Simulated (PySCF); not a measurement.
# Atomic calculation for Ir²⁺

Ir²⁺, configuration 1s2 2s2 2p6 3s2 3p6 3d10 4s2 4p6 4d10 4f14 5s2 5p6 5d6 6p1, multiplicity 6. Computed at this level: unrestricted LDA, def2-TZVPPD with ECP60, scalar-relativistic core potential (PySCF).

**The input**
```python
from pyscf import gto, scf, dft, mp, cc
mol = gto.M(atom="Ir 0 0 0", charge=2, spin=5, symmetry="D2h",
            basis="def2-TZVPPD",
            ecp="def2-TZVPPD")
mf = dft.UKS(mol, xc="LDA,VWN")
mf.irrep_nelec = {'Ag': (3, 1), 'B1g': (1, 1), 'B2g': (1, 0), 'B3g': (1, 0), 'B1u': (2, 1), 'B2u': (1, 1), 'B3u': (1, 1)}
mf.kernel()
```

The script is an equivalent of what the driver set up; the driver started from orbitals of its own, so the log can be shorter than this script's would be, and it computed the properties (radii, ⟨L²⟩, response) afterwards. It held the occupations shell by shell, which the script's counts by irreducible representation don't always enforce.

**The program's output (extracts)**
```
damping factor = 0
level_shift factor = 0
DIIS = <class 'pyscf.scf.diis.CDIIS'>
diis_start_cycle = 1
diis_space = 10
diis_damp = 0
SCF conv_tol = 1e-09
SCF conv_tol_grad = None
number electrons alpha = 10  beta = 5
XC functionals = LDA,VWN
    P. A. M. Dirac.,  Math. Proc. Cambridge Philos. Soc. 26, 376 (1930)
    F. Bloch.,  Z. Phys. 57, 545 (1929)
    S. H. Vosko, L. Wilk, and M. Nusair.,  Can. J. Phys. 58, 1200 (1980)
cycle= 1 E= -102.662254339037  delta_E= -0.0107  |g|= 0.0377  |ddm|= 0.395
cycle= 2 E= -102.662548108808  delta_E= -0.000294  |g|= 0.022  |ddm|= 0.0617
cycle= 3 E= -102.66271674496  delta_E= -0.000169  |g|= 0.00172  |ddm|= 0.0241
cycle= 4 E= -102.662717708868  delta_E= -9.64e-07  |g|= 5.58e-05  |ddm|= 0.00225
cycle= 5 E= -102.662717709951  delta_E= -1.08e-09  |g|= 3.6e-06  |ddm|= 5.81e-05
cycle= 6 E= -102.662717709957  delta_E= -5.98e-12  |g|= 3.24e-07  |ddm|= 5.92e-06
converged SCF energy = -102.662717709957  <S^2> = 8.7504121  2S+1 = 6.0001374
```

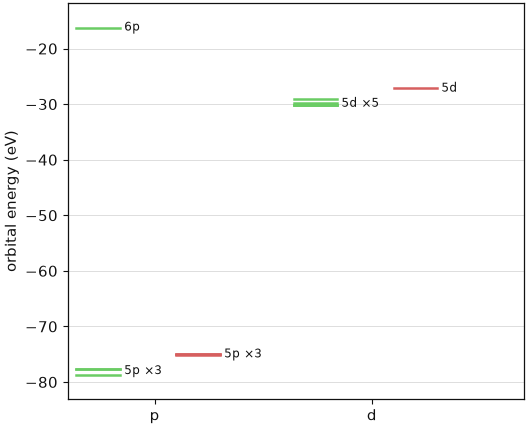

*Orbital energies of the mean field, from the top down to −78.7 eV, by angular momentum, α spin at the left of each column and β at the right; ×n counts the orbitals under one label. Empty levels that the record names by l alone aren't drawn.*

The highest filled orbital is 6p α at −16.2 eV, the lowest empty one d β at −26.7 eV.

**Results in brief**

```
                                                quantity                      value
                                                 outcome                  converged
total energy (valence electrons, under a core potential)        −102.662718 hartree
                                                    ⟨S²⟩                      8.750
                                                    ⟨L²⟩                       8.01
                                          SCF iterations                          6
                                                hardware  1 CPU thread, shared host
                                                CPU time   0.82 s (integrals apart)
```

**Remarks**

The driver held the occupations shell by shell, and empty s levels lie below the filled 6p. This is not the ground configuration of the species. ⟨L²⟩ departs from that of the intended term, so the determinant mixes terms.
